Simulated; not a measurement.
# Layer-resolved density of states of H-CC-F chair monolayer

The density of states of H-CC-F chair monolayer, projected onto the atoms of each layer (PBE-D3(BJ), 24 × 24 k-points in the plane). Symbols along the top name the layers, the dashed line is the valence edge. The brightest or darkest 1 % of values share one colour.

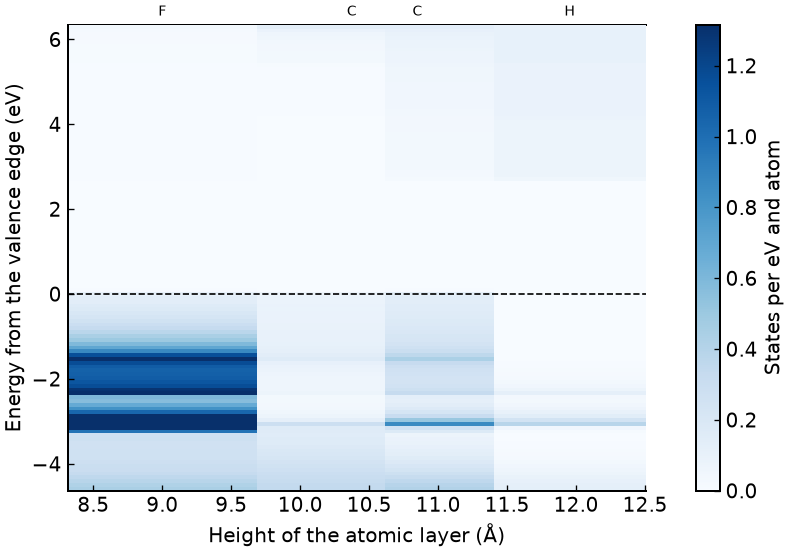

On this mesh of k-points the gap is 2.60 eV, and no layer has states in it. In the top 1 eV of the valence band the F layer at 9.0 Å has the most states per atom (0.24 per eV), in the lowest 1 eV of the conduction band the H layer at 12.0 Å (0.07). Whether such a sheet can be made isn't tested here.

Values given without a source come from calculations.

Measured cost: 12 s on 2 threads of Arm Neoverse V1, shared host (SCF, bands and DOS, PBE-D3(BJ), HC2F, 4 atoms, k-mesh 24×24×1, cutoff 420 eV).
